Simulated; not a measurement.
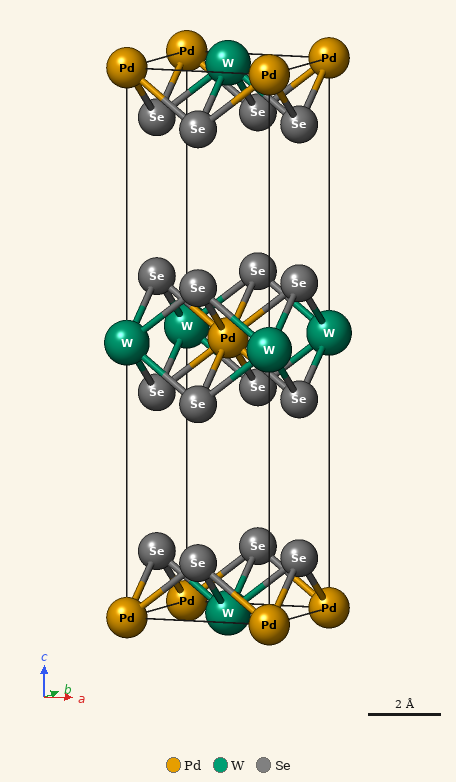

**Figure 1.** The input geometry (ball-and-stick view of the cell 2 times as large as that of the calculation, set on its symmetry axes, seen slightly off an axis). Near neighbours in the crystal (not all of them lie inside the picture): Pd has 8 Se at 2.72 Å; W has 8 Se at 2.72 Å; Se has 2 Pd at 2.72 Å and 2 W at 2.72 Å.

**Geometry relaxation of PdWSe4**

System: PdWSe4 (I4/mmm, 6 atoms in the cell).
Method: DFT PBE, scalar-relativistic, plane waves, PAW.

The structure was made by a generator, so it may or may not be a known phase. The run did not end well.

## The program's output
```
basis.fft_grid_basis auto: the FFT boxes are laid along the combinations [[1, -1, 0], [0, 1, 0], [1, 0, 1]] of the cell's own vectors, 6.137, 8.366 and 4.340 Å long. The dense box has 45×60×30 points. Along the cell's own vectors, as sized, it would have 60×60×60, 2.67 times as many. Of the 16 symmetry operations that the crystal satisfies within crystal.symmetry.tolerance (time reversal apart; of a slab, those that keep its plane) the dense box along the cell's own vectors carries 16, and the one as laid loses 14 of those. basis.fft_grid_basis: typed keeps the cell's own vectors: state it where this run's energies or levels are differenced outside the engine with another run's, or held beside a run that keeps those vectors. Those combinations have planes normal to reciprocal vector 3, as the cell's own vectors have. Each planar average written beside output.write_density, output.write_potential has a row for each plane of the box: 30. The volumetric files lie along those combinations, not along the cell's own vectors: a cube or XSF file states them, and fields.json those of NumPy files.
Engine: dft, x86_64-unknown-linux-gnu
Pseudopotentials: kind: paw
Pseudopotential: Pd, paw, valence charge 18, recommended cutoff 420 eV (normal), Pd.paw
Pseudopotential: W, paw, valence charge 14, recommended cutoff 420 eV (normal), W.paw
Pseudopotential: Se, paw, valence charge 16, recommended cutoff 420 eV (normal), Se.paw
Functional definition: PBE
  parameter kappa = 0.804
  parameter beta = 0.06672455060314922
  exchange = pbe_x(kappa = kappa, mu = beta*pi^2/3)
  correlation = pbe_c(beta = beta)
Crystal: 6 atoms, lattice volume = 146.572 Å³
Basis set: ecut = 420 eV, 2843 PW (Γ), FFT grids on a1−a2, a2, a1+a3, exchange–correlation on 90×120×60 points (8 copies of the dense FFT grid, shifted against one another)
Bands: 58, of which v1, the nominal top of the filled ones, is band 48 counted from 1 (47 counted from 0)
Symmetry: 16 space group operations
Space group: I4/mmm (ITA 139), of the structure as read, at distance tolerance 5.3e-5 Å
Magnetic group: BNS 139.531 (UNI 1191), of the structure as read, at distance tolerance 5.3e-5 Å
k-points: 163 of 1728
Non-local potential: Pd, projectors of the file, l = 0: 2, l = 1: 2, l = 2: 2, l = 3: 1
Non-local potential: W, projectors of the file, l = 0: 3, l = 1: 2, l = 2: 2, l = 3: 1
Non-local potential: Se, projectors of the file, l = 0: 2, l = 1: 2, l = 2: 3, l = 3: 1
PAW form: soft (Blöchl's): semilocal exchange-correlation on the pseudo side does not see the compensation charge
PAW one-centre angular grid: Pd, 590 points (default); XC on 64 Gauss nodes
PAW one-centre angular grid: W, 590 points (default); XC on 64 Gauss nodes
PAW one-centre angular grid: Se, 590 points (default); XC on 64 Gauss nodes
Initial density: superposition of atomic densities (chi_scale 0.1, normalization cell)
Starting moments: Σ|m| = 0.24 μB on 1 of 6 sites
Initial wavefunctions: pseudopotential atomic-orbital guess
Functional: x = pbe(κ = 0.804, μ = 0.2195149727645171), c = pbe(β = 0.06672455060314922)
SCF iter   1: F=—  HF=-39238.609573 eV  |F-HF|=—  |Δ(HF+E_count)|=         —  Δρ=7.36e-2 (↑7.31e-2 ↓7.36e-2)  dr2=6.01e1  dr2_m=1.82e-3  M=0.137 μB ∫|m|=0.186 μB  β_m=0.30  ethr=3.10e-3  ⟨swp⟩=7.5  Hψ=69775  notcnv=0
Mixer restart at iter 1: flushing history
preconditioner: auto → none  [metal: Δε(μ)=0.004 eV  Ē_g=8.604 eV  σ=0.100 eV  W_gap=0.02  n_scr=42 (ndim 8)  ℏωp=19.4 eV  f_vac=0.223  D(μ)=6.13/eV (n_scr^D=50)  sad-step TF]
SCF iter   2: F=—  HF=-39233.658214 eV  |F-HF|=—  |Δ(HF+E_count)|=    4.95e0  Δρ=1.70e-2 (↑1.70e-2 ↓1.68e-2)  dr2=1.05e0  dr2_m=1.02e-3  M=0.179 μB ∫|m|=0.203 μB  β_m=0.29  ethr=3.10e-3  ⟨swp⟩=3.4  Hψ=44411  notcnv=0  defer=838
SCF iter   3: F=—  HF=-39233.436237 eV  |F-HF|=—  |Δ(HF+E_count)|=   2.22e-1  Δρ=1.03e-2 (↑1.03e-2 ↓1.02e-2)  dr2=3.50e-1  dr2_m=5.88e-4  M=0.176 μB ∫|m|=0.199 μB  β_m=0.49  ethr=1.10e-3  ⟨swp⟩=2.2  Hψ=24953  notcnv=0  defer=814
SCF iter   4: F=—  HF=-39233.371236 eV  |F-HF|=—  |Δ(HF+E_count)|=   6.50e-2  Δρ=1.87e-3 (↑1.65e-3 ↓1.87e-3)  dr2=2.01e-2  dr2_m=9.71e-5  M=0.167 μB ∫|m|=0.189 μB  β_m=0.56  ethr=3.65e-4  ⟨swp⟩=2.0  Hψ=37014  notcnv=0  defer=814
SCF iter   5: F=—  HF=-39233.377742 eV  |F-HF|=—  |Δ(HF+E_count)|=         —  Δρ=1.78e-3 (↑1.78e-3 ↓8.40e-4)  dr2=2.95e-2  dr2_m=5.11e-4  M=0.128 μB ∫|m|=0.142 μB  β_m=0.56  ethr=2.09e-5  ⟨swp⟩=2.1  Hψ=28823  notcnv=0  defer=814
Mixer restart at iter 5: flushing history
SCF iter   6: F=—  HF=-39233.381590 eV  |F-HF|=—  |Δ(HF+E_count)|=   3.85e-3  Δρ=2.39e-3 (↑1.68e-3 ↓2.39e-3)  dr2=9.57e-2  dr2_m=2.44e-4  M=0.115 μB ∫|m|=0.127 μB  β_m=0.35  ethr=2.09e-5  ⟨swp⟩=2.8  Hψ=33754  notcnv=0  defer=801  recentre
SCF iter   7: F=—  HF=-39233.375056 eV  |F-HF|=—  |Δ(HF+E_count)|=   6.53e-3  Δρ=6.58e-4 (↑6.58e-4 ↓5.11e-4)  dr2=8.46e-4  dr2_m=2.70e-4  M=0.117 μB ∫|m|=0.129 μB  β_m=0.52  ethr=2.09e-5  ⟨swp⟩=2.1  Hψ=30389  notcnv=0  defer=768
SCF iter   8: F=—  HF=-39233.375937 eV  |F-HF|=—  |Δ(HF+E_count)|=   8.81e-4  Δρ=8.30e-4 (↑8.30e-4 ↓7.96e-4)  dr2=5.71e-3  dr2_m=1.31e-4  M=0.106 μB ∫|m|=0.115 μB  β_m=0.52  ethr=8.82e-7  ⟨swp⟩=2.3  Hψ=34989  notcnv=0  defer=768
SCF iter   9: F=—  HF=-39233.375363 eV  |F-HF|=—  |Δ(HF+E_count)|=   5.74e-4  Δρ=2.80e-4 (↑1.96e-4 ↓2.80e-4)  dr2=4.89e-5  dr2_m=7.03e-5  M=0.087 μB ∫|m|=0.094 μB  β_m=0.76  ethr=8.82e-7  ⟨swp⟩=2.0  Hψ=34021  notcnv=0  defer=768
SCF iter  10: F=—  HF=-39233.375425 eV  |F-HF|=—  |Δ(HF+E_count)|=   6.19e-5  Δρ=2.21e-4 (↑2.21e-4 ↓1.13e-4)  dr2=7.39e-5  dr2_m=3.31e-5  M=0.064 μB ∫|m|=0.068 μB  β_m=0.88  ethr=5.09e-8  ⟨swp⟩=2.6  Hψ=36318  notcnv=0  defer=768
SCF iter  11: F=—  HF=-39233.375532 eV  |F-HF|=—  |Δ(HF+E_count)|=   1.07e-4  Δρ=1.36e-4 (↑1.21e-4 ↓1.36e-4)  dr2=1.77e-4  dr2_m=1.14e-5  M=0.038 μB ∫|m|=0.041 μB  β_m=0.67  ethr=5.09e-8  ⟨swp⟩=3.0  Hψ=38553  notcnv=0  defer=768
SCF iter  12: F=—  HF=-39233.375504 eV  |F-HF|=—  |Δ(HF+E_count)|=   2.83e-5  Δρ=4.04e-5 (↑4.02e-5 ↓4.04e-5)  dr2=2.32e-6  dr2_m=1.79e-6  M=0.016 μB ∫|m|=0.017 μB  β_m=0.81  ethr=5.09e-8  ⟨swp⟩=2.8  Hψ=35829  notcnv=0  defer=768
SCF iter  13: F=—  HF=-39233.375509 eV  |F-HF|=—  |Δ(HF+E_count)|=   4.86e-6  Δρ=1.58e-5 (↑1.13e-5 ↓1.58e-5)  dr2=2.41e-7  dr2_m=2.10e-7  M=0.004 μB ∫|m|=0.004 μB  β_m=0.85  ethr=2.42e-9  ⟨swp⟩=3.0  Hψ=39535  notcnv=0  defer=768
SCF iter  14: F=—  HF=-39233.375509 eV  |F-HF|=—  |Δ(HF+E_count)|=   3.55e-7  Δρ=5.73e-6 (↑3.72e-6 ↓5.73e-6)  dr2=6.36e-8  dr2_m=2.54e-8  M=-0.000 μB ∫|m|=0.001 μB  β_m=0.88  ethr=2.51e-10  ⟨swp⟩=3.0  Hψ=39504  notcnv=0  defer=768
SCF iter  15: F=—  HF=-39233.375509 eV  |F-HF|=—  |Δ(HF+E_count)|=   1.64e-8  Δρ=2.09e-6 (↑1.60e-6 ↓2.09e-6)  dr2=2.90e-9  dr2_m=3.77e-9  M=-0.000 μB ∫|m|=0.000 μB  β_m=0.90  ethr=6.62e-11  ⟨swp⟩=2.1  Hψ=30761  notcnv=0  defer=768
SCF iter  16: F=—  HF=-39233.375509 eV  |F-HF|=—  |Δ(HF+E_count)|=   5.07e-9  Δρ=7.65e-7 (↑7.65e-7 ↓5.09e-7)  dr2=1.35e-9  dr2_m=2.25e-10  M=-0.000 μB ∫|m|=0.000 μB  β_m=0.83  ethr=3.02e-12  ⟨swp⟩=3.0  Hψ=39288  notcnv=0  defer=768
SCF iter  17: F=—  HF=-39233.375509 eV  |F-HF|=—  |Δ(HF+E_count)|=   2.47e-9  Δρ=1.57e-6 (↑1.15e-6 ↓1.57e-6)  dr2=1.89e-8  dr2_m=9.74e-11  M=-0.000 μB ∫|m|=0.000 μB  β_m=0.57  ethr=1.40e-12  ⟨swp⟩=13.6  Hψ=122380  notcnv=0  recentre
```

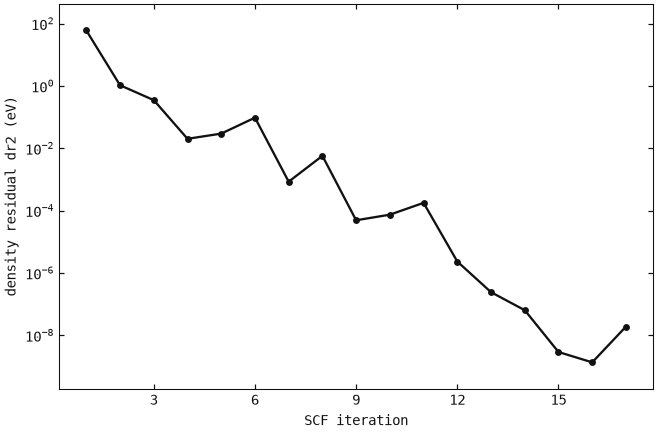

**Figure 2.** Convergence of the self-consistent field: density residual dr2 against the SCF iteration. The run ended after 17 iterations.

This output came from the following input.

## The input
```yaml
crystal:
  lattice:
    - [-2.1698099064, 2.1698099064, 7.7830053104]
    - [2.1698099064, -2.1698099064, 7.7830053104]
    - [2.1698099064, 2.1698099064, -7.7830053104]
  atoms:
    - { symbol: Pd, position: [0.0, 0.0, 0.0] }
    - { symbol: W, position: [0.5, 0.5, 0.0], spin: 0.24 }
    - { symbol: Se, position: [0.3944049365, 0.8944049365, 0.5] }
    - { symbol: Se, position: [0.8944049365, 0.3944049365, 0.5] }
    - { symbol: Se, position: [0.6055950635, 0.1055950635, 0.5] }
    - { symbol: Se, position: [0.1055950635, 0.6055950635, 0.5] }
basis:
  ecutwfc: 420
kpoints:
  mp_grid: { grid: [12, 12, 12] }
hamiltonian:
  xc: pbe
scf:
  occupations: { method: gaussian, width: 0.1 }
output:
  forces: true
  stress: true
  eigenvalues: true
  populations: true
  write_density: true
  write_potential: true
  elf: true
  volumetric_format: npy
magnetization:
  spin_polarized: true
relax:
  adjacent_minimum: "off"
  f_tol: 0.01
  max_steps: 80
  cell: { stress_tol: 0.05 }
```

Launched with:
```bash
dft run input.yaml --threads 1 --pin off --max-ram 2560MiB --backend cpu --events-out ev --progress --plain --runs-dir out
```

## Outcome

| quantity | value |
| --- | --- |
| outcome | stopped at the time limit |
| space group (tolerance 0.01 Å) | I4/mmm (139) |
| hardware | 1 thread of Intel Xeon @ 2.50GHz (Skylake/Cascade Lake), 189 GiB of memory available, shared host |
| wall time | 8.2 min |
| peak memory | 1.8 GiB |

## What went wrong

The run was cut off by its time limit, so the output is incomplete.
